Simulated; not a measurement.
The calculation's input:

```
crystal:
  periodic: [false, false, false]
  atoms:
    - {symbol: N, position_ang: [0.718149, -2.181705, 0.872094]}
    - {symbol: C, position_ang: [0.411696, -1.147525, 0.468741]}
    - {symbol: Si, position_ang: [-0.051471, 0.521349, -0.167758]}
    - {symbol: Cl, position_ang: [-1.890810, 0.388920, -1.027953]}
    - {symbol: H, position_ang: [0.935076, 0.906492, -1.158157]}
    - {symbol: H, position_ang: [-0.097527, 1.441892, 0.983759]}
basis:
  gaussian: {orbitals: def2-TZVPP}
hamiltonian: {xc: pbe0, dispersion: d4}
output: {forces: true, orbitals: {seedname: orbitals}}
```

Run with:

```sh
dft run in.yaml --threads 2 --pin off --events-out ev --progress --plain --max-ram 4352MiB
```

A point of a scan, not a minimum; geometry: constrained relaxation at PBE0-D4/def2-TZVP.

Level of theory: RKS PBE0-D4/def2-TZVPP.

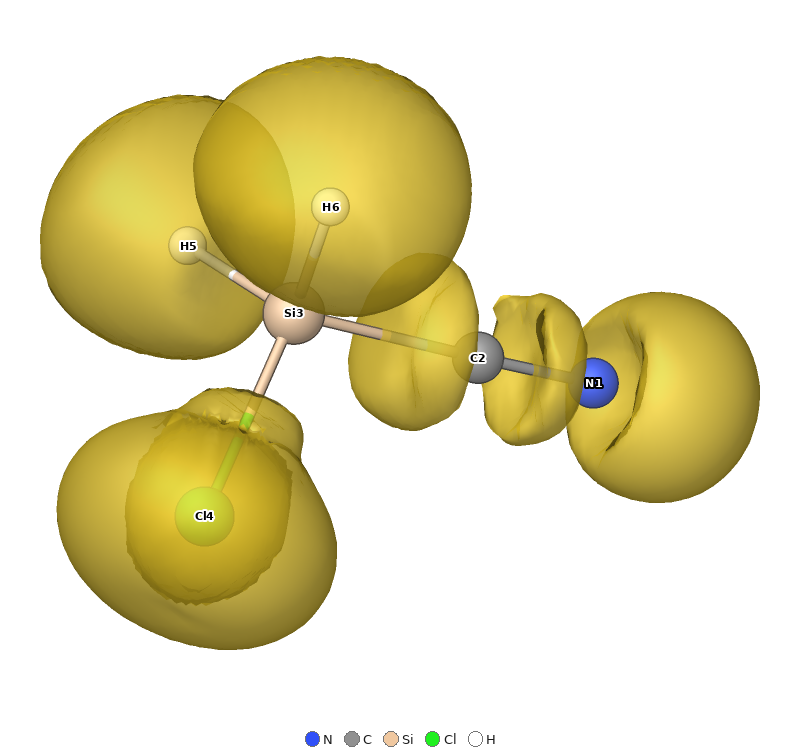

CH₂ClNSi (SMILES N#C[SiH2]Cl). Isosurface of the electron localisation function at 0.8 (yellow), seen at a tilt. Core shells and regions of very low density are left out.

**Describe the localisation domains.**

The surface consists of one region between bonded C–N atoms (shared pairs), one region between bonded C–Si atoms (shared pairs), two regions around hydrogen nuclei, one region on Cl in which the atom's valence shell and bonds are merged and one lobe on N, pointing away from the bonds (lone pairs). Profiles from the grid: C–N (1.15 Å): the ELF peaks at about 0.85 between the atoms (a multiple bond). C–Si (1.85 Å): the ELF peaks at about 0.95 between the atoms (a shared electron pair).

Timing: the run behind this (6 atoms in its input) took 3 s (wall time) on 2 threads of Arm Neoverse V2. The host was shared, and the program was a development build.
